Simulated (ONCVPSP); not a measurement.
# Platinum: generating and testing an ONCV potential

Do these settings give a usable potential? It is generated, then checked for transferability, scattering, ghosts and hardness.

Program: ONCVPSP 4.0.1. Reference atom: PBEsol, non-relativistic, spherical and spin-unpolarised. All values are calculated.

**1. The design**

The settings as typed:

```
element                 : platinum (Pt, Z = 78)
type                    : optimised norm-conserving Vanderbilt (ONCV)
frozen core             : [Kr] 4d10 4f14
valence charge          : 18
reference configuration : 5s2 5p6 5d8 (charge +2)
partial waves           : 5s: rc 1.80 bohr, ncon 4, nbas 8, qcut 6.2 1/bohr, 1 projector; 5p: rc 1.65 bohr, ncon 5, nbas 9, qcut 9.5 1/bohr, local; 5d: rc 2.96 bohr, ncon 3, nbas 7, qcut 8.2 1/bohr, 1 projector
local potential         : the p channel
core correction         : Teter function, fcfact 3.5, rcfact 1.6
```

The nodes and maxima of the atom's own shells, from an earlier all-electron run, set the scale for the radii.

All-electron outer shells of the reference configuration (PBEsol, non-relativistic, ld1.x):

```
shell  level (eV)  outermost node (bohr)  outermost maximum (bohr)
   5s     -100.55                   0.54                      0.96
   5p      -71.42                   0.55                      1.02
   5d      -26.65                   0.57                      1.23
   6s      -19.07                   1.25                      2.41
   6p      -13.50                   1.38                      2.87
```

**2. Generation**

File Pt.dat:

```
# ATOM AND REFERENCE CONFIGURATION
# atsym  z   nc   nv     iexc    psfile
  Pt 78.00   10    3  -116133      upf
#
#   n    l    f
    1    0    2.00
    2    0    2.00
    2    1    6.00
    3    0    2.00
    3    1    6.00
    3    2   10.00
    4    0    2.00
    4    1    6.00
    4    2   10.00
    4    3   14.00
    5    0    2.00
    5    1    6.00
    5    2    8.00
#
# PSEUDOPOTENTIAL AND OPTIMIZATION
# lmax
    2
#
#   l,   rc,      ep,       ncon, nbas, qcut
    0    1.80    0.00    4    8    6.20
    1    1.65    0.00    5    9    9.50
    2    2.96    0.00    3    7    8.20
#
# LOCAL POTENTIAL
# lloc, lpopt,  rc(5),   dvloc0
    1    5    1.65    0.00
#
# VANDERBILT-KLEINMAN-BYLANDER PROJECTORs
# l, nproj, debl
    0    1    3.10
    1    0    1.80
    2    1    2.80
#
# MODEL CORE CHARGE
# icmod, fcfact, rcfact
    3    3.50    1.60
#
# LOG DERIVATIVE ANALYSIS
# epsh1, epsh2, depsh
   -5.00    5.00    0.04
#
# OUTPUT GRID
# rlmax, drl
    6.00    0.01
#
# TEST CONFIGURATIONS
# ncnf
    4
# nvcnf
#   n    l    f
    4
    5    0    2.00
    5    1    6.00
    5    2    9.00
    6    0    1.00
#
    3
    5    0    2.00
    5    1    6.00
    5    2    9.00
#
    3
    5    0    2.00
    5    1    6.00
    5    2    7.00
#
    4
    5    0    2.00
    5    1    6.00
    5    2    9.00
    6    0    0.50
#
```

Started as:

```sh
oncvpspnr.x < Pt.dat > Pt.out
```

What the program wrote to Pt.out (without the consistency checks and plot data):

```text
ONCVPSP  (Optimized Norm-Conservinng Vanderbilt PSeudopotential)
scalar-relativistic version 4.0.1

#   n    l    f        energy (Ha)
    1    0    2.00    -2.6148894E+03
    2    0    2.00    -4.3574133E+02
    2    1    6.00    -4.1875119E+02
    3    0    2.00    -1.0205950E+02
    3    1    6.00    -9.4068525E+01
    3    2   10.00    -7.9148494E+01
    4    0    2.00    -2.1889636E+01
    4    1    6.00    -1.8464727E+01
    4    2   10.00    -1.2175190E+01
    4    3   14.00    -3.7839957E+00
    5    0    2.00    -3.6952536E+00
    5    1    6.00    -2.6247863E+00
    5    2    8.00    -9.7928462E-01

Reference configufation results
  iterations    22
  all-electron total energy (Ha)   -1.73294652D+04

Begin loop to  construct optimized pseudo wave functions
and semi-local pseudopoentials for all angular momenta

Calculating optimized projector #   1

 for l=   0

    Fraction of norm inside rc  0.971873
    Optimizing pswf for qcut=   6.21 a_B^-1,  ecut=  19.25 Ha
    Residual kinetic energy error=  2.80D-05 Ha

    Energy error per electron        Cutoff
         Ha          eV             Ha
         0.01000     0.27211       10.18
         0.00100     0.02721       14.53
         0.00010     0.00272       17.45
         0.00001     0.00027       36.88

Calculating optimized projector #   1

 for l=   1

    Fraction of norm inside rc  0.897464
    Optimizing pswf for qcut=   9.50 a_B^-1,  ecut=  45.11 Ha
    Residual kinetic energy error=  1.70D-06 Ha

    Energy error per electron        Cutoff
         Ha          eV             Ha
         0.01000     0.27211       24.08
         0.00100     0.02721       31.81
         0.00010     0.00272       37.14
         0.00001     0.00027       41.76

Calculating optimized projector #   1

 for l=   2

    Fraction of norm inside rc  0.972436
    Optimizing pswf for qcut=   8.20 a_B^-1,  ecut=  33.64 Ha
    Residual kinetic energy error=  2.10D-11 Ha

    Energy error per electron        Cutoff
         Ha          eV             Ha
         0.01000     0.27211       11.25
         0.00100     0.02721       14.04
         0.00010     0.00272       16.45
         0.00001     0.00027       18.43

Construct Vanderbilt / Kleinmman-Bylander projectors

Model core correction analysis
  based on d2Exc/dn_idn_j

d2excae - all-electron derivatives

   -2.652795D-02   -2.452029D-02   -1.614433D-02
   -2.452035D-02   -2.357927D-02   -1.742324D-02
   -1.614441D-02   -1.742325D-02   -1.892115D-02

d2excps - pseudofunction derivatives with no core correction

   -4.611308D-02   -3.146696D-02   -1.627311D-02
   -3.146780D-02   -3.034746D-02   -1.898379D-02
   -1.627321D-02   -1.898392D-02   -2.057422D-02

rms 2nd derivative error    7.699539E-03

rmatch, rhocmatch    0.8362   15.1341

Teter function model core charge with specified parameters

d2excps - pseudofunction derivatives with core correction

   -2.395720D-02   -2.081137D-02   -1.250101D-02
   -2.081135D-02   -2.166783D-02   -1.539582D-02
   -1.250095D-02   -1.539574D-02   -1.883631D-02

rms 2nd derivative error    2.839251E-03

Pseudoatom total energy -114.845585

Diagnostic tests using Vanderbilt-Kleinman-Bylander pseudopotentials
  1 or more projectors used as specified by nproj input data

   l    rcore       rmatch      e in        delta e   norm test  slope test

   0   1.8090016   1.8639268  -3.6952536   0.0000002   1.0000003   1.0000004

   1   1.6537477   1.7039590  -2.6247863   0.0000000   1.0000000   1.0000000

   2   2.9721543   3.0623953  -0.9792846  -0.0000002   1.0000005   1.0000004

 Testing for bound ghosts
   n   l    E NL Schr. Eq   E Basis Diag.   E Cutoff

   1   0       -3.695253       -3.695127     58.41

   3   2       -0.979285       -0.978514     21.12

 Testing for highly-localized positive-energy ghosts
       l    <radius>/rc     E Basis Diag.   E Cutoff

Test configuration 0

   n   l     f        eae           eps        diff
   1   0  2.0000-2614.88940361
   2   0  2.0000 -435.74132993
   2   1  6.0000 -418.75119150
   3   0  2.0000 -102.05950313
   3   1  6.0000  -94.06852516
   3   2 10.0000  -79.14849403
   4   0  2.0000  -21.88963562
   4   1  6.0000  -18.46472662
   4   2 10.0000  -12.17519044
   4   3 14.0000   -3.78399572
   5   0  2.0000   -3.69525359   -3.69525338    2.07D-07
   5   1  6.0000   -2.62478631   -2.62478631    0.00D+00
   5   2  8.0000   -0.97928462   -0.97928479   -1.73D-07

    Total energies and differences
      AE_ref= -1.73294652D+04  AE_tst= -1.73294652D+04  dif=  0.00D+00
      PS_ref= -1.14845585D+02  PS_tst= -1.14845585D+02  dif= -4.12D-13
      PSP excitation error=  4.12D-13

Test configuration 1

psatom: WARNING lschvkbb convergence error n,l,iter=   2   0   2
ea(ii),et,emin,emax -3.821550E-01 -4.203705E-01 -4.203705E-01 -4.203705E-01
run_config: WARNING for fully non-local PS atom, stg. 2
 WARNING no output for configuration 2

Test configuration 2

   n   l     f        eae           eps        diff
   1   0  2.0000-2614.40622012
   2   0  2.0000 -435.25663564
   2   1  6.0000 -418.26652475
   3   0  2.0000 -101.57602568
   3   1  6.0000  -93.58500300
   3   2 10.0000  -78.66466414
   4   0  2.0000  -21.40686777
   4   1  6.0000  -17.98196066
   4   2 10.0000  -11.69241096
   4   3 14.0000   -3.30155758
   5   0  2.0000   -3.22179748   -3.22741426   -5.62D-03
   5   1  6.0000   -2.15664978   -2.16014124   -3.49D-03
   5   2  9.0000   -0.54381716   -0.54520155   -1.38D-03

    Total energies and differences
      AE_ref= -1.73294652D+04  AE_tst= -1.73302224D+04  dif= -7.57D-01
      PS_ref= -1.14845585D+02  PS_tst= -1.15604007D+02  dif= -7.58D-01
      PSP excitation error=  1.28D-03

Test configuration 3

   n   l     f        eae           eps        diff
   1   0  2.0000-2615.43539621
   2   0  2.0000 -436.28917167
   2   1  6.0000 -419.29910674
   3   0  2.0000 -102.60460951
   3   1  6.0000  -94.61374955
   3   2 10.0000  -79.69432766
   4   0  2.0000  -22.43293632
   4   1  6.0000  -19.00800619
   4   2 10.0000  -12.71844150
   4   3 14.0000   -4.32650325
   5   0  2.0000   -4.22173163   -4.20092943    2.08D-02
   5   1  6.0000   -3.14379340   -3.12695130    1.68D-02
   5   2  7.0000   -1.46172714   -1.45064678    1.11D-02

    Total energies and differences
      AE_ref= -1.73294652D+04  AE_tst= -1.73282482D+04  dif=  1.22D+00
      PS_ref= -1.14845585D+02  PS_tst= -1.13633116D+02  dif=  1.21D+00
      PSP excitation error=  4.55D-03

Test configuration 4

psatom: WARNING lschvkbb convergence error n,l,iter=   2   0   2
ea(ii),et,emin,emax -3.821550E-01 -4.203705E-01 -4.203705E-01 -4.203705E-01
run_config: WARNING for fully non-local PS atom, stg. 2
 WARNING no output for configuration 5
```

The banner says scalar-relativistic, but this is the non-relativistic program.

It took 5.8 s on 1 thread, shared host.

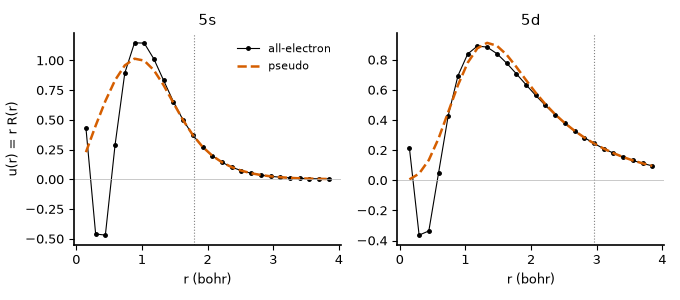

Bound waves of the atom and their pseudo partners (5s, 5d), with the matching radii dotted. The curves join 26 sampled radii, too few to resolve the innermost nodes.

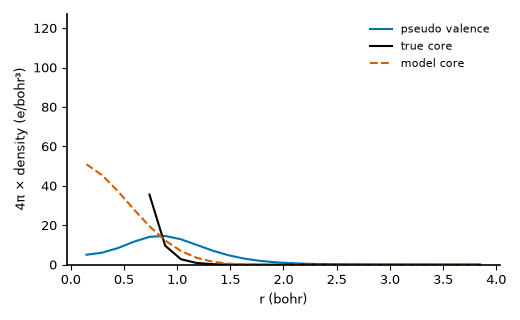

Valence density, true core and model core. The true core is left out near the nucleus, where the program caps it.

**3. The configuration tests of the same run**

2 tests gave no usable energy difference (5s2 5p6 5d9 6s1; 5s2 5p6 5d9 6s0.5).

Energies count from the reference configuration 5s2 5p6 5d8; the error is all-electron less pseudo.

| valence configuration | charge | ΔE all-electron (eV) | error AE − PS (meV) |
| --- | --- | --- | --- |
| 5s2 5p6 5d9 | +1 | -20.603 | +35 |
| 5s2 5p6 5d7 | +3 | 33.117 | +124 |

**4. Scattering by logarithmic derivatives**

Taken from the files of the generation run. The phase is arctan(r·R′/R) of the radial function R, unwrapped, with energies in Ha. A pole is an energy at which the radial function vanishes at the test radius. The pseudo phase is shifted by a multiple of π to meet the all-electron one at the reference energy. Levels narrower than the energy grid can be missing from the poles. The last column is the largest difference on the grid between −0.5 and +0.5 Ha.

| channel | radius (bohr) | reference (Ha) | poles AE | poles PS | window around the reference with phases within 0.05 rad (Ha) | largest difference near zero (rad) |
| --- | --- | --- | --- | --- | --- | --- |
| s | 1.83 | -3.70 | -3.45, 4.48 | -3.45, 2.58 | below -1.9 | 0.925 |
| p | 1.67 | -2.62 | -1.92 | -1.92 | below 0.2 | 0.054 |
| d | 3.01 | -0.98 | -0.92, 1.40 | -0.92, 2.02 | below -0.6 | 0.156 |

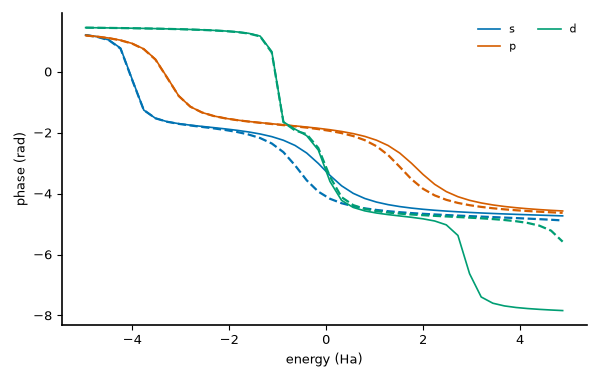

Phases by channel: all-electron solid, pseudo dashed.

**5. Convergence and ghost test**

Read off the output, the cutoffs (Ha) at which the residual kinetic energy of the hardest occupied pseudo-wave falls to 1 and 0.1 mHa per electron: 32 Ha and 37 Ha.

The program's own ghost test: no bound ghost flagged; no localised positive-energy state flagged.

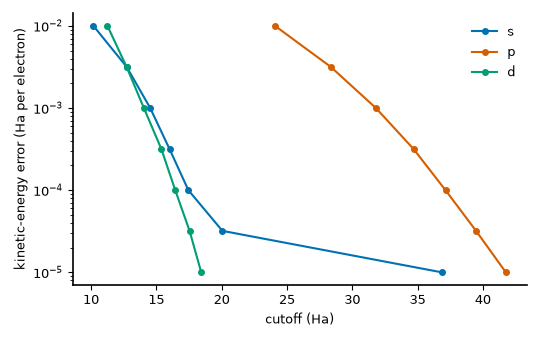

Convergence profile of the first projector's wave in each channel.

**6. Summary of results**

| quantity | value |
| --- | --- |
| cutoffs for 1 and 0.1 mHa per electron, occupied waves | 32 Ha and 37 Ha |
| bound ghosts | none found |
| GHOST(+) flags | none at low energy |
| largest test error (AE − PS) | +124 meV, for 5s2 5p6 5d7 (2 tests unsolved) |
| largest phase difference near zero energy, channels read | 0.925 rad |
| rms error of d²Exc/dn², without and with the model core | 7.70 and 2.84 mHa |

What this shows: The worst unpolarised test, 5s2 5p6 5d7, is off by 124 meV on 33.1 eV; by total energies transferability rates as poor. Of the tests 2 gave no usable energy difference, which is a warning in itself. The potential is of middling hardness: the looser tolerance needs 32 Ha. At the looser tolerance the 5p wave is the slowest; 5s needs 15 Ha. No bound ghost shows below the valence levels. Near zero energy the largest phase difference among the channels read is 0.93 rad, in the s channel. A non-relativistic atom is unphysical at this Z; the numbers test the scheme, not the element.
